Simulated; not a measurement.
Geometry relaxation of Sn$_{22}$Cu$_{2}$O$_{48}$ (part 1 of 2)

The run: geometry relaxation of Sn$_{22}$Cu$_{2}$O$_{48}$ (defect cell, 72 atoms in the cell). Method and program: DFT, PBEsol, PAW, plane waves.

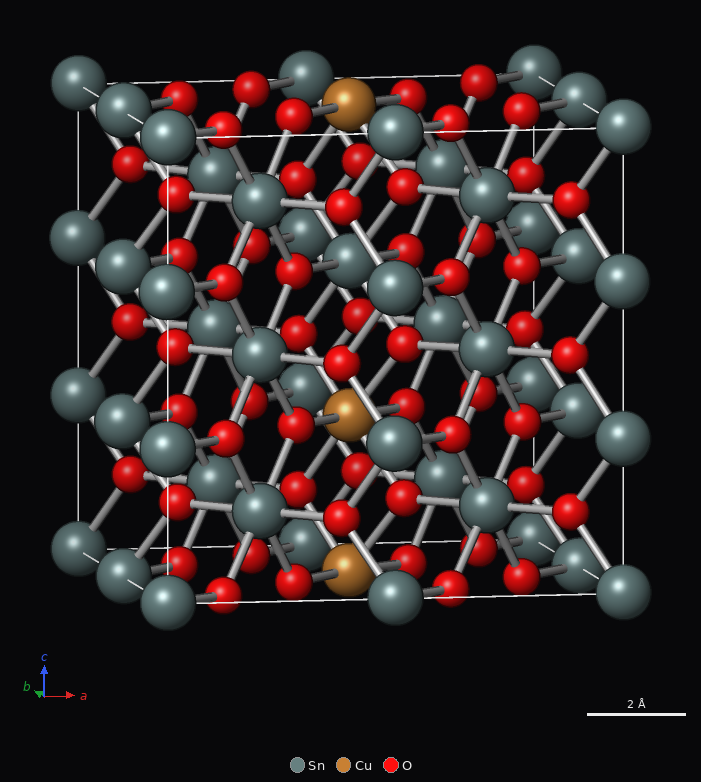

*The structure as given in the input (ball-and-stick view of the cell of the calculation, seen slightly off an axis).*

Near neighbours in the crystal (not all of them lie inside the picture): Sn has 6 O at 2.01 to 2.14 Å; Cu has 6 O at 2.01 to 2.13 Å; O has 3 Sn at 2.01 to 2.14 Å; O has 1 Cu at 2.05 to 2.13 Å and 2 Sn at 2.04 to 2.11 Å; O has 2 Cu at 2.01 to 2.10 Å and 1 Sn at 2.06 to 2.08 Å.

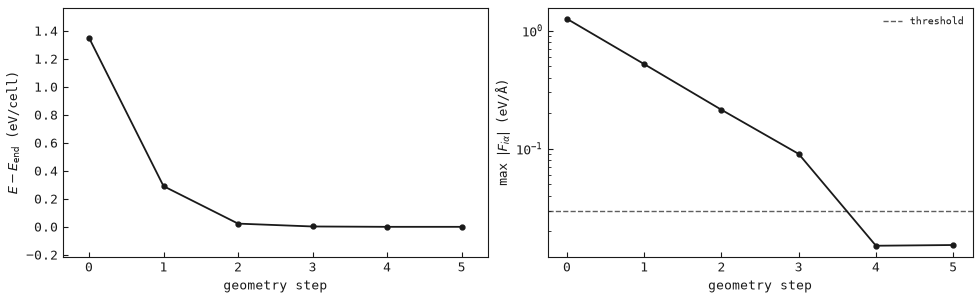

*Progress of the relaxation, step by step (the first geometry is step 0 here and step 1 in the log).*

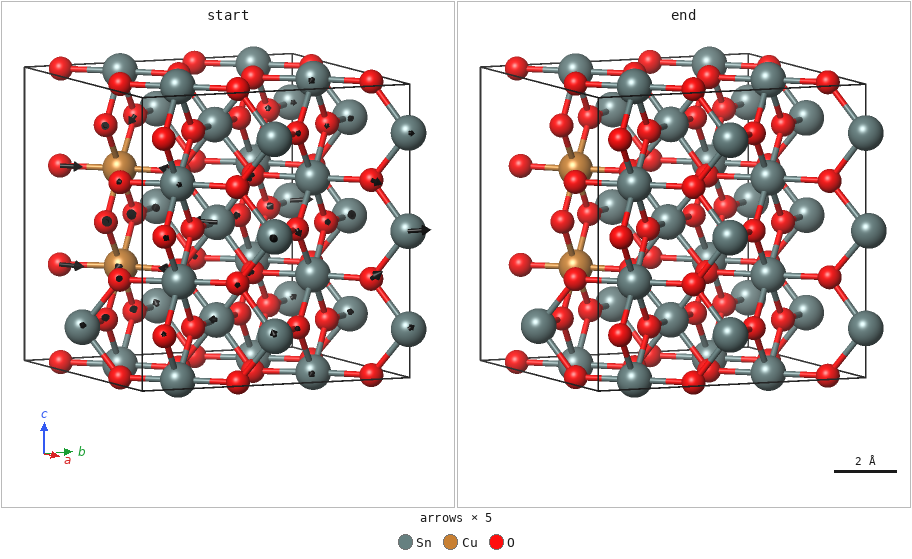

*Before (left) and after (right) the relaxation, at one scale (ball-and-stick view of the cell of the calculation (origin shifted), seen slightly off an axis). The black arrows give the displacements, magnified 5 times.*

Over 5 geometry steps the energy falls by 1.351 eV per cell of the calculation. The largest force component goes from 1.3 to 0.015 eV/Å. The largest moves, 0.18 Å, are those of Sn20 and O37. By element the largest moves are Sn 0.18 Å, O 0.17 Å, Cu 0.07 Å. The lattice vectors keep their values. Among the contacts that change: Cu23–O37 2.121 → 1.926 Å, Cu24–O35 2.074 → 1.926 Å, Cu23–O34 2.064 → 1.926 Å, Cu23–O57 2.129 → 2.016 Å. Among the angles that change: Cu23–O55–Cu24 100.2° → 106.3°, O55–Cu23–O57 98.6° → 104.1°, O55–Cu23–O64 78.9° → 73.7°. (Atoms are counted from 1 in the order of the input.)

These pictures come from the run below.

The input
```yaml
crystal:
  lattice:
    - [9.538092, 0.000000, 0.000000]
    - [0.000000, 9.538092, 0.000000]
    - [0.000000, 0.000000, 9.636303]
  atoms:
    - { symbol: Sn, position: [0.001347, 0.001200, 0.002318] }
    - { symbol: Sn, position: [0.000308, 0.000826, 0.332318] }
    - { symbol: Sn, position: [0.998768, 0.003570, 0.669854] }
    - { symbol: Sn, position: [0.002246, 0.501662, 0.001802] }
    - { symbol: Sn, position: [0.998010, 0.497219, 0.334657] }
    - { symbol: Sn, position: [0.000133, 0.497273, 0.666632] }
    - { symbol: Sn, position: [0.499663, 0.996780, 0.002258] }
    - { symbol: Sn, position: [0.497884, 0.000006, 0.333301] }
    - { symbol: Sn, position: [0.499370, 0.000011, 0.667348] }
    - { symbol: Sn, position: [0.499923, 0.501417, 0.667131] }
    - { symbol: Sn, position: [0.251461, 0.247281, 0.165355] }
    - { symbol: Sn, position: [0.251716, 0.248413, 0.500260] }
    - { symbol: Sn, position: [0.251588, 0.248805, 0.831033] }
    - { symbol: Sn, position: [0.250601, 0.748842, 0.168528] }
    - { symbol: Sn, position: [0.251217, 0.747553, 0.501402] }
    - { symbol: Sn, position: [0.252225, 0.750003, 0.829899] }
    - { symbol: Sn, position: [0.750026, 0.247949, 0.166156] }
    - { symbol: Sn, position: [0.749874, 0.249194, 0.501541] }
    - { symbol: Sn, position: [0.750738, 0.250031, 0.831639] }
    - { symbol: Sn, position: [0.751051, 0.753675, 0.165950] }
    - { symbol: Sn, position: [0.748177, 0.745699, 0.499171] }
    - { symbol: Sn, position: [0.752952, 0.750498, 0.833508] }
    - { symbol: Cu, position: [0.497310, 0.505948, 0.002580] }
    - { symbol: Cu, position: [0.498482, 0.500593, 0.336113] }
    - { symbol: O, position: [0.152700, 0.152934, 0.997007] }
    - { symbol: O, position: [0.157806, 0.151123, 0.334221] }
    - { symbol: O, position: [0.154696, 0.152244, 0.669186] }
    - { symbol: O, position: [0.154040, 0.653108, 0.004483] }
    - { symbol: O, position: [0.153154, 0.651861, 0.332564] }
    - { symbol: O, position: [0.154038, 0.653896, 0.666897] }
    - { symbol: O, position: [0.651018, 0.150064, 0.000609] }
    - { symbol: O, position: [0.656411, 0.155674, 0.330833] }
    - { symbol: O, position: [0.651859, 0.149309, 0.669888] }
    - { symbol: O, position: [0.656414, 0.652453, 0.997203] }
    - { symbol: O, position: [0.652910, 0.653667, 0.333087] }
    - { symbol: O, position: [0.651427, 0.653978, 0.665314] }
    - { symbol: O, position: [0.344832, 0.344144, 0.998927] }
    - { symbol: O, position: [0.349503, 0.343215, 0.336060] }
    - { symbol: O, position: [0.345907, 0.347685, 0.666116] }
    - { symbol: O, position: [0.349691, 0.846615, 0.998535] }
    - { symbol: O, position: [0.346051, 0.847112, 0.329109] }
    - { symbol: O, position: [0.350423, 0.844911, 0.663847] }
    - { symbol: O, position: [0.845333, 0.348219, 0.998538] }
    - { symbol: O, position: [0.847300, 0.349309, 0.331168] }
    - { symbol: O, position: [0.846255, 0.349336, 0.665731] }
    - { symbol: O, position: [0.848673, 0.844031, 0.001794] }
    - { symbol: O, position: [0.848491, 0.846407, 0.335105] }
    - { symbol: O, position: [0.845317, 0.845439, 0.665173] }
    - { symbol: O, position: [0.100765, 0.402072, 0.169411] }
    - { symbol: O, position: [0.095654, 0.402407, 0.502679] }
    - { symbol: O, position: [0.098441, 0.403789, 0.830070] }
    - { symbol: O, position: [0.095129, 0.900399, 0.171710] }
    - { symbol: O, position: [0.094525, 0.900747, 0.499019] }
    - { symbol: O, position: [0.095751, 0.904099, 0.837215] }
    - { symbol: O, position: [0.598577, 0.404695, 0.166607] }
    - { symbol: O, position: [0.600094, 0.403386, 0.497616] }
    - { symbol: O, position: [0.600971, 0.404158, 0.834848] }
    - { symbol: O, position: [0.598754, 0.902733, 0.167379] }
    - { symbol: O, position: [0.600452, 0.901912, 0.499404] }
    - { symbol: O, position: [0.600076, 0.903109, 0.832198] }
    - { symbol: O, position: [0.401965, 0.098086, 0.163619] }
    - { symbol: O, position: [0.402446, 0.096876, 0.495944] }
    - { symbol: O, position: [0.406279, 0.096385, 0.831614] }
    - { symbol: O, position: [0.404398, 0.597070, 0.167185] }
    - { symbol: O, position: [0.405583, 0.598815, 0.501724] }
    - { symbol: O, position: [0.403350, 0.597432, 0.833390] }
    - { symbol: O, position: [0.903627, 0.093280, 0.166698] }
    - { symbol: O, position: [0.902970, 0.097668, 0.502531] }
    - { symbol: O, position: [0.905467, 0.095282, 0.835564] }
    - { symbol: O, position: [0.903361, 0.594413, 0.166606] }
    - { symbol: O, position: [0.901874, 0.597487, 0.500198] }
    - { symbol: O, position: [0.904242, 0.596078, 0.830674] }
  symmetry: { detect: false }
kpoints:
  mp_grid: { grid: [1, 1, 1], shift: [0.25, 0.25, 0.25] }
hamiltonian:
  xc: pbesol
scf:
  occupations: { method: fermi_dirac, width: 0.01 }
relax:
  f_tol: 0.03
  max_steps: 80
  escape_saddle: false
  adjacent_minimum: "off"
output:
  forces: true
  eigenvalues: true
  populations: true
```

Command:
```bash
dft run in.yaml --threads 8 --pin off --max-ram 15200MiB --runs-dir r --events-out ev --progress --plain
```

What the program printed
```
Pseudopotentials: kind: paw
Functional definition: PBEsol
  exchange = pbesol_x
  correlation = pbesol_c
Crystal: 72 atoms, lattice volume = 876.665 Å³
Basis set: ecut = 420 eV, 17113 PW (Γ), exchange–correlation on 128×128×144 points (8 copies of the dense FFT grid, shifted against one another)
Bands: 389, of which v1, the nominal top of the filled ones, is band 317 counted from 1 (316 counted from 0)
Symmetry: 1 space group operations
k-points: 1
Non-local potential: Sn, projectors of the file, l = 0: 2, l = 1: 2, l = 2: 2, l = 3: 2
Non-local potential: Cu, projectors of the file, l = 0: 3, l = 1: 2, l = 2: 3, l = 3: 1
Non-local potential: O, projectors of the file, l = 0: 2, l = 1: 2, l = 2: 1
PAW form: soft (Blöchl's): semilocal exchange-correlation on the pseudo side does not see the compensation charge
PAW frozen core: Sn, regenerated for the run's functional, and the local potential with it (the file was generated under x = pbe(κ = 0.804, μ = 0.2195149727645171), c = pbe(β = 0.06672455060314922))
PAW frozen core: Cu, regenerated for the run's functional, and the local potential with it (the file was generated under x = pbe(κ = 0.804, μ = 0.2195149727645171), c = pbe(β = 0.06672455060314922))
PAW frozen core: O, regenerated for the run's functional, and the local potential with it (the file was generated under x = pbe(κ = 0.804, μ = 0.2195149727645171), c = pbe(β = 0.06672455060314922))
PAW one-centre angular grid: Sn, 590 points (default); XC on 64 Gauss nodes
PAW one-centre angular grid: Cu, 590 points (default); XC on 64 Gauss nodes
PAW one-centre angular grid: O, 110 points (default); XC on 64 Gauss nodes
Initial density: superposition of atomic densities (neutral atoms: chi_scale 0, normalization atom), corrected by the library's trained network
Initial wavefunctions: pseudopotential atomic-orbital guess
Functional: x = pbesol(κ = 0.804, μ = 0.12345679012345678), c = pbesol(β = 0.046)
SCF iter   1: F=—  HF=-170982.453450 eV  |F-HF|=—  |Δ(HF+E_count)|=         —  Δρ=3.07e-2  dr2=7.69e0  ethr=1.77e-3  ⟨swp⟩=5.0  Hψ=1425  notcnv=0  defer=45
preconditioner: auto → LDOS  [insulator: Δε(μ)=0.037 eV  Ē_g=18.600 eV  σ=0.010 eV  W_gap=0.73  n_scr=250 (ndim 8)  ℏωp=31.2 eV  f_vac=0.037  D(μ)=46.67/eV (n_scr^D=460)  ε∞_Penn≈3.8  β→1.0]
SCF iter   2: F=—  HF=-170982.515703 eV  |F-HF|=—  |Δ(HF+E_count)|=   6.23e-2  Δρ=3.00e-2  dr2=6.76e0  ethr=1.21e-3  ⟨swp⟩=2.0  Hψ=586  notcnv=0  defer=65
preconditioner: auto → Resta (q_TF=auto, 2.585 Å⁻¹)  ε∞=3.8  [insulator: Δε(μ)=0.145 eV  Ē_g=18.648 eV  σ=0.010 eV  W_gap=1.00  n_scr=250 (ndim 8)  ℏωp=31.2 eV  f_vac=0.027  D(μ)=0.28/eV (n_scr^D=0)  ε∞_Penn≈3.8  β→0.5]
SCF iter   3: F=—  HF=-170982.345310 eV  |F-HF|=—  |Δ(HF+E_count)|=   1.70e-1  Δρ=3.96e-2  dr2=1.02e1  ethr=1.07e-3  ⟨swp⟩=2.0  Hψ=646  notcnv=0  defer=65
SCF iter   4: F=—  HF=-170981.508064 eV  |F-HF|=—  |Δ(HF+E_count)|=   8.37e-1  Δρ=2.35e-2  dr2=5.12e0  ethr=1.07e-3  ⟨swp⟩=2.0  Hψ=767  notcnv=0  defer=65
SCF iter   5: F=—  HF=-170981.452309 eV  |F-HF|=—  |Δ(HF+E_count)|=   5.58e-2  Δρ=1.94e-2  dr2=3.53e0  ethr=8.08e-4  ⟨swp⟩=2.0  Hψ=326  notcnv=0  defer=65
SCF iter   6: F=—  HF=-170981.408345 eV  |F-HF|=—  |Δ(HF+E_count)|=   4.40e-2  Δρ=1.14e-2  dr2=1.02e0  ethr=5.56e-4  ⟨swp⟩=2.0  Hψ=326  notcnv=0  defer=65
SCF iter   7: F=—  HF=-170981.352609 eV  |F-HF|=—  |Δ(HF+E_count)|=   5.57e-2  Δρ=6.89e-3  dr2=3.40e-1  ethr=1.61e-4  ⟨swp⟩=2.0  Hψ=326  notcnv=0  defer=65
SCF iter   8: F=—  HF=-170981.400174 eV  |F-HF|=—  |Δ(HF+E_count)|=   4.76e-2  Δρ=9.32e-3  dr2=7.34e-1  ethr=5.36e-5  ⟨swp⟩=2.0  Hψ=367  notcnv=0  defer=65
SCF iter   9: F=—  HF=-170981.354791 eV  |F-HF|=—  |Δ(HF+E_count)|=   4.54e-2  Δρ=8.27e-3  dr2=5.27e-1  ethr=5.36e-5  ⟨swp⟩=2.0  Hψ=452  notcnv=0  defer=65
SCF iter  10: F=—  HF=-170981.334654 eV  |F-HF|=—  |Δ(HF+E_count)|=   2.01e-2  Δρ=2.53e-3  dr2=5.03e-2  ethr=5.36e-5  ⟨swp⟩=2.0  Hψ=326  notcnv=0  defer=65
SCF iter  11: F=—  HF=-170981.333579 eV  |F-HF|=—  |Δ(HF+E_count)|=   1.08e-3  Δρ=2.08e-3  dr2=3.46e-2  ethr=7.94e-6  ⟨swp⟩=2.0  Hψ=331  notcnv=0  defer=65
SCF iter  12: F=—  HF=-170981.333104 eV  |F-HF|=—  |Δ(HF+E_count)|=   4.74e-4  Δρ=1.98e-3  dr2=2.65e-2  ethr=5.46e-6  ⟨swp⟩=2.0  Hψ=326  notcnv=0  defer=65
SCF iter  13: F=—  HF=-170981.333223 eV  |F-HF|=—  |Δ(HF+E_count)|=   1.19e-4  Δρ=1.94e-3  dr2=3.39e-2  ethr=4.18e-6  ⟨swp⟩=2.0  Hψ=326  notcnv=0  defer=65
SCF iter  14: F=—  HF=-170981.332718 eV  |F-HF|=—  |Δ(HF+E_count)|=   5.05e-4  Δρ=1.14e-3  dr2=1.02e-2  ethr=4.18e-6  ⟨swp⟩=2.0  Hψ=326  notcnv=0  defer=65
SCF iter  15: F=—  HF=-170981.333721 eV  |F-HF|=—  |Δ(HF+E_count)|=   1.00e-3  Δρ=4.28e-4  dr2=1.26e-3  ethr=1.61e-6  ⟨swp⟩=1.0  Hψ=324  notcnv=0  defer=65
SCF iter  16: F=—  HF=-170981.333705 eV  |F-HF|=—  |Δ(HF+E_count)|=   1.54e-5  Δρ=1.75e-4  dr2=2.00e-4  ethr=1.98e-7  ⟨swp⟩=1.0  Hψ=324  notcnv=0  defer=65
SCF iter  17: F=—  HF=-170981.333700 eV  |F-HF|=—  |Δ(HF+E_count)|=   4.89e-6  Δρ=1.01e-4  dr2=7.97e-5  ethr=3.16e-8  ⟨swp⟩=1.0  Hψ=324  notcnv=0  defer=65
SCF iter  18: F=-170981.333692 eV  HF=-170981.333700 eV  |F-HF|=8.39e-6  |Δ(HF+E_count)|=   2.05e-7  Δρ=5.40e-5  dr2=1.70e-5  ethr=3.55e-9  ⟨swp⟩=12.0  Hψ=2228  notcnv=0
SCF 1 converged in 18 iterations: F = -170981.333692 eV  dr2 = 1.70e-5
  greatest PAW one-centre occupation: 1.000 electrons in one spin orbital (limit 2), on the Cu atom at site 22 (counted from 0), in its partial waves of l = 0
relax step   1: F+E_penalty+E_count = -170981.33369206 eV  Δ(F+E_penalty+E_count) = +0.000e0 eV  max|allowed force component| = 1.261e0 eV/Å  Δτ_max = 0.0000 Å  (18 SCF iters, dr2 threshold 2.25e-5 eV, accepted)
Initial density: handed on by an earlier stage of this run
Initial wavefunctions: those handed on with the density
preconditioner: auto → LDOS  [insulator: Δε(μ)=0.047 eV  Ē_g=18.623 eV  σ=0.010 eV  W_gap=0.83  n_scr=250 (ndim 8)  ℏωp=31.2 eV  f_vac=0.031  D(μ)=31.27/eV (n_scr^D=250)  ε∞_Penn≈3.8  β→1.0]
preconditioner: auto → Resta (q_TF=auto, 2.585 Å⁻¹)  ε∞=3.8  [insulator: Δε(μ)=0.172 eV  Ē_g=18.618 eV  σ=0.010 eV  W_gap=1.00  n_scr=250 (ndim 8)  ℏωp=31.2 eV  f_vac=0.030  D(μ)=0.10/eV (n_scr^D=0)  ε∞_Penn≈3.8  β→0.5]
relax step   2: F+E_penalty+E_count = -170982.39407836 eV  Δ(F+E_penalty+E_count) = -1.060e0 eV  max|allowed force component| = 5.215e-1 eV/Å  Δτ_max = 0.0888 Å  (16 SCF iters, dr2 threshold 9.94e-5 eV, accepted)
preconditioner: auto → Resta (q_TF=auto, 2.585 Å⁻¹)  ε∞=3.8  [insulator: Δε(μ)=0.110 eV  Ē_g=18.609 eV  σ=0.010 eV  W_gap=0.99  n_scr=250 (ndim 8)  ℏωp=31.2 eV  f_vac=0.030  D(μ)=1.60/eV (n_scr^D=0)  ε∞_Penn≈3.8]
preconditioner: auto → LDOS  [metal: Δε(μ)=0.006 eV  Ē_g=18.618 eV  σ=0.010 eV  W_gap=0.15  n_scr=250 (ndim 8)  ℏωp=31.2 eV  f_vac=0.030  D(μ)=109.59/eV (n_scr^D=1582)  β→1.0]
relax step   3: F+E_penalty+E_count = -170982.66170430 eV  Δ(F+E_penalty+E_count) = -2.676e-1 eV  max|allowed force component| = 2.142e-1 eV/Å  Δτ_max = 0.0762 Å  (22 SCF iters, dr2 threshold 1.70e-5 eV, accepted)
preconditioner: auto → LDOS  [insulator: Δε(μ)=0.099 eV  Ē_g=18.603 eV  σ=0.010 eV  W_gap=0.99  n_scr=250 (ndim 8)  ℏωp=31.2 eV  f_vac=0.030  D(μ)=2.77/eV (n_scr^D=6)  ε∞_Penn≈3.8  β→1.0]
relax step   4: F+E_penalty+E_count = -170982.68216792 eV  Δ(F+E_penalty+E_count) = -2.046e-2 eV  max|allowed force component| = 9.058e-2 eV/Å  Δτ_max = 0.0357 Å  (15 SCF iters, dr2 threshold 7.73e-6 eV, accepted)
preconditioner: auto → LDOS  [insulator: Δε(μ)=0.059 eV  Ē_g=18.600 eV  σ=0.010 eV  W_gap=0.90  n_scr=250 (ndim 8)  ℏωp=31.2 eV  f_vac=0.030  D(μ)=19.02/eV (n_scr^D=122)  ε∞_Penn≈3.8  β→1.0]
SCF iter  11: F=—  HF=-170982.684673 eV  |F-HF|=—  |Δ(HF+E_count)|=   4.02e-6  Δρ=5.82e-5  dr2=2.65e-5  ethr=1.24e-8  ⟨swp⟩=2.0  Hψ=328  notcnv=0  defer=65
SCF iter  12: F=—  HF=-170982.684671 eV  |F-HF|=—  |Δ(HF+E_count)|=   1.92e-6  Δρ=3.65e-5  dr2=1.03e-5  ethr=4.18e-9  ⟨swp⟩=2.0  Hψ=328  notcnv=0  defer=65
SCF iter  13: F=—  HF=-170982.684671 eV  |F-HF|=—  |Δ(HF+E_count)|=   7.42e-7  Δρ=2.86e-5  dr2=6.21e-6  ethr=1.63e-9  ⟨swp⟩=2.0  Hψ=399  notcnv=0  defer=65
SCF iter  14: F=—  HF=-170982.684670 eV  |F-HF|=—  |Δ(HF+E_count)|=   3.07e-7  Δρ=2.46e-5  dr2=5.03e-6  ethr=9.79e-10  ⟨swp⟩=1.0  Hψ=324  notcnv=0  defer=65
SCF iter  15: F=—  HF=-170982.684670 eV  |F-HF|=—  |Δ(HF+E_count)|=   1.65e-7  Δρ=2.01e-5  dr2=3.51e-6  ethr=7.93e-10  ⟨swp⟩=1.0  Hψ=324  notcnv=0  defer=65
SCF iter  16: F=—  HF=-170982.684670 eV  |F-HF|=—  |Δ(HF+E_count)|=   1.51e-7  Δρ=1.39e-5  dr2=1.54e-6  ethr=5.54e-10  ⟨swp⟩=2.0  Hψ=328  notcnv=0  defer=65
SCF iter  17: F=-170982.684669 eV  HF=-170982.684670 eV  |F-HF|=1.27e-6  |Δ(HF+E_count)|=   1.55e-8  Δρ=1.26e-5  dr2=1.28e-6  ethr=2.18e-10  ⟨swp⟩=10.0  Hψ=1338  notcnv=0
SCF 5 converged in 17 iterations: F = -170982.684669 eV  dr2 = 1.28e-6
relax step   5: F+E_penalty+E_count = -170982.68466864 eV  Δ(F+E_penalty+E_count) = -2.501e-3 eV  max|allowed force component| = 1.512e-2 eV/Å  Δτ_max = 0.0093 Å  (17 SCF iters, dr2 threshold 1.38e-6 eV, accepted)
iter 1 solved again at ethr=2.09e-10 eV; its pass at ethr=3.10e-3 eV (dr2=1.33e-6 eV) is discarded
```

The PBEsol relaxation behind this (72 atoms in its input) needed 48 s of wall time on 8 threads of Intel Xeon 6975P-C. The host was shared, and the program was a development build.
